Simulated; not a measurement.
BNH6: several calculations on one system

## 1. Relaxation

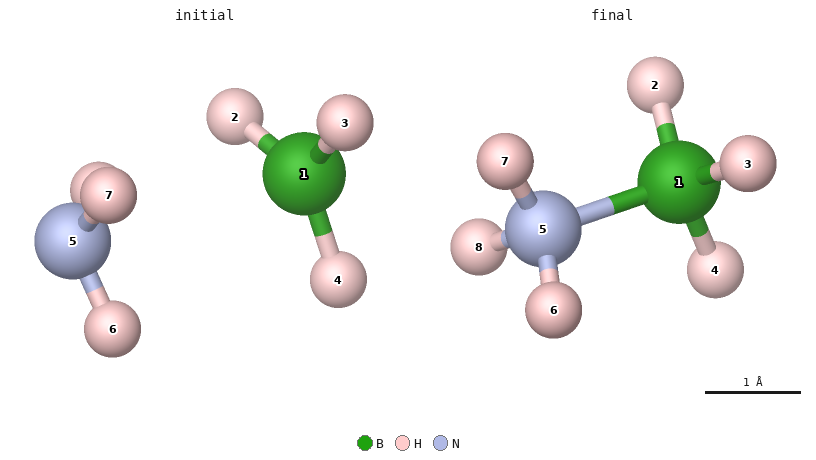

The structure of BNH$_{6}$ before (left) and after (right) a relaxation, at one scale.

A ball-and-stick model, seen at a tilt.

The run was meant to prepare an end point of a later path (reaction) calculation, from a guessed geometry; whether the relaxed structure still is that end point isn't judged here.

All numbers below come from RKS PBE0-D4/def2-SVP.

The input:
```yaml
crystal:
  periodic: [false, false, false]
  atoms:
    - { symbol: B, position_ang: [0.026124, 0.241194, 0.021537] }
    - { symbol: H, position_ang: [-0.190088, 0.529659, 1.164027] }
    - { symbol: H, position_ang: [1.161339, 0.218477, -0.386501] }
    - { symbol: H, position_ang: [-0.899534, 0.053967, -0.7305] }
    - { symbol: "N", position_ang: [0.025159, -2.242456, 1.169013] }
    - { symbol: H, position_ang: [-0.588279, -2.438193, 0.380852] }
    - { symbol: H, position_ang: [0.986946, -2.225849, 0.836713] }
    - { symbol: H, position_ang: [-0.205866, -1.300399, 1.542258] }
basis:
  gaussian: { orbitals: def2-SVP }
hamiltonian:
  xc: pbe0
  dispersion: d4
relax:
  f_tol: 0.03
  max_steps: 50
```

Launched with:
```bash
dft run input.yaml --threads 1 --pin off --max-ram 2048MiB --backend cpu --events-out ev --progress --plain --runs-dir out
```

Describe what moved and what it gained.

The atom that moves furthest after the best rigid fit is N5 (0.71 Å). By element the largest moves are N 0.71 Å, H 0.67 Å, B 0.40 Å. Among the contacts that change: B1–N5 2.736 → 1.635 Å, B1–H2 1.198 → 1.225 Å, N5–H8 1.039 → 1.021 Å, B1–H3 1.207 → 1.225 Å. New bonds form, among them: B1–N5 (2.74 → 1.63 Å). Among the angles between lasting bonds that change: H3–B1–H4 120.5° → 113.2°, H2–B1–H3 119.8° → 113.2°. Over 12 accepted moves (13 points after the start) the energy falls by 1.490 eV. Largest force component: 0.97 eV/Å at the start, 0.00036 eV/Å at the end. The line search rejected the trial step at point 8 of the run, counted from 0. The forces were under the threshold at step 10 (counted from 0), but the run went on from there.

## 2. Relaxation

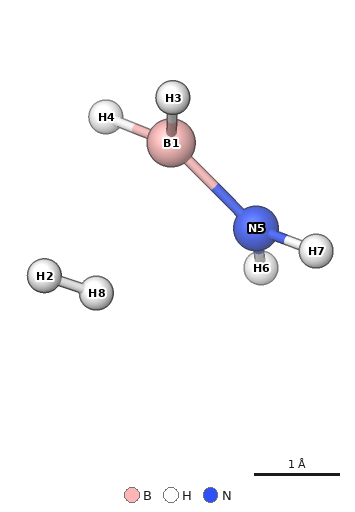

This is the input geometry for a relaxation of BNH$_{6}$. Style: ball-and-stick. Shown at a tilt.

The run was meant to prepare an end point of a later path (reaction) calculation, from a guessed geometry; whether the relaxed structure still is that end point isn't judged here.

The calculation used RKS PBE0-D4/def2-SVP.

The input:
```yaml
crystal:
  periodic: [false, false, false]
  atoms:
    - { symbol: B, position_ang: [0.090389, -0.522403, -0.20518] }
    - { symbol: H, position_ang: [-0.178087, 0.399339, 1.993572] }
    - { symbol: H, position_ang: [1.121639, 0.10299, -0.256326] }
    - { symbol: H, position_ang: [-0.9638, -0.081812, -0.599749] }
    - { symbol: "N", position_ang: [0.127368, -1.902757, 0.283464] }
    - { symbol: H, position_ang: [-0.695266, -2.493078, 0.324075] }
    - { symbol: H, position_ang: [0.981973, -2.354446, 0.57812] }
    - { symbol: H, position_ang: [-0.168416, -0.311433, 1.879425] }
basis:
  gaussian: { orbitals: def2-SVP }
hamiltonian:
  xc: pbe0
  dispersion: d4
relax:
  f_tol: 0.03
  max_steps: 50
output:
  orbitals: {}
```

Launched with:
```bash
dft run input.yaml --threads 1 --pin off --max-ram 2048MiB --backend cpu --events-out ev --progress --plain --runs-dir out
```

**Where does the relaxation end?**

Over 19 accepted moves (20 points after the start) the energy falls by 0.368 eV. Largest force component: 2.5 eV/Å at the start, 0.0019 eV/Å at the end. The line search rejected the trial step at point 7 of the run, counted from 0. The forces were under the threshold at step 8 (counted from 0), but the run went on from there. The largest move after the best rigid fit is that of H2, 1.46 Å. By element the largest moves are H 1.46 Å, B 0.67 Å, N 0.32 Å. Some distances before and after: B1–N5 1.465 → 1.389 Å, H2–H8 0.720 → 0.762 Å. The run took 26 s on 1 thread of Arm Neoverse V1 (shared host), peak memory 0.11 GiB.

Final geometry:

```xyz
8

B     0.1811   -0.6885   -0.8452
H    -0.3445   -0.0925    3.3531
H     1.2533   -0.2281   -1.1640
H    -0.8403   -0.3849   -1.4178
N     0.1209   -1.5912    0.2089
H    -0.7395   -2.0226    0.5219
H     0.9361   -1.8972    0.7248
H    -0.2513   -0.2585    2.6157
```

After the run, drawn alike:

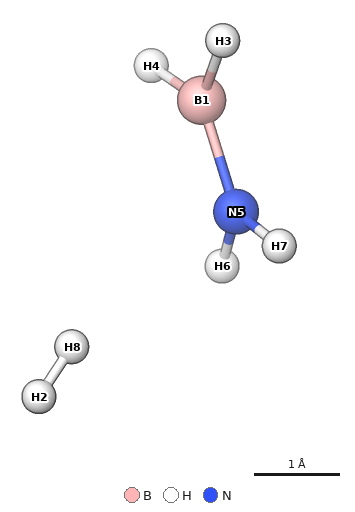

## 3. Path

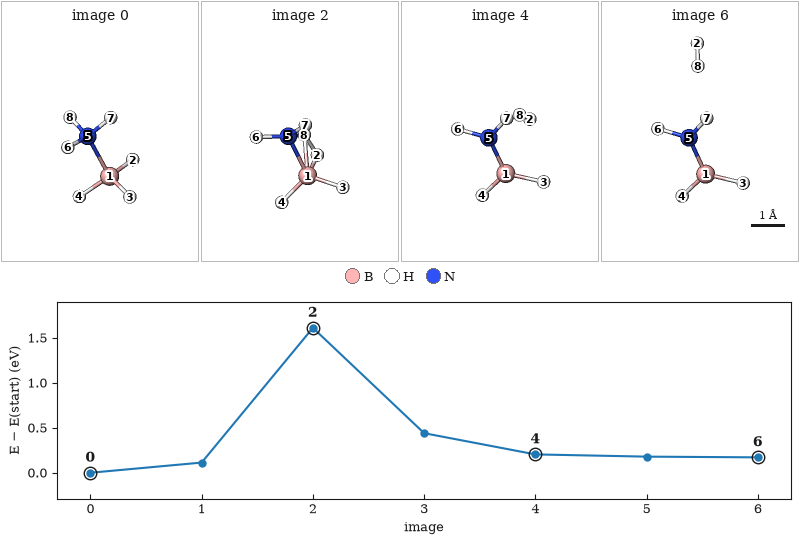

A search for the minimum-energy path of BNH$_{6}$ by the nudged elastic band. Images are numbered from 0 (start) to 6 (end). The picture is a ball-and-stick view, seen from a free direction.

Level of theory: RKS PBE0-D4/def2-SVP. Run with 5 movable images; climbing image; force threshold 0.03 eV/Å; iteration limit 60; starting path through a guess of the saddle point.

### Describe the mechanism and the energy profile.

The energy climbs by 1.61 eV to image 2 and then falls by 1.44 eV, so the end point sits at +0.17 eV. Breaking: B1–H2 (1.22 → 1.38 at the top → 4.27 Å), N5–H8 (1.02 → 1.40 at the top → 2.78 Å). Forming: H2–H8 (2.57 → 0.99 at the top → 0.76 Å). The band is converged.

The run took 2 min on 1 thread of Arm Neoverse V1, on a shared host, peak memory 0.1 GiB.
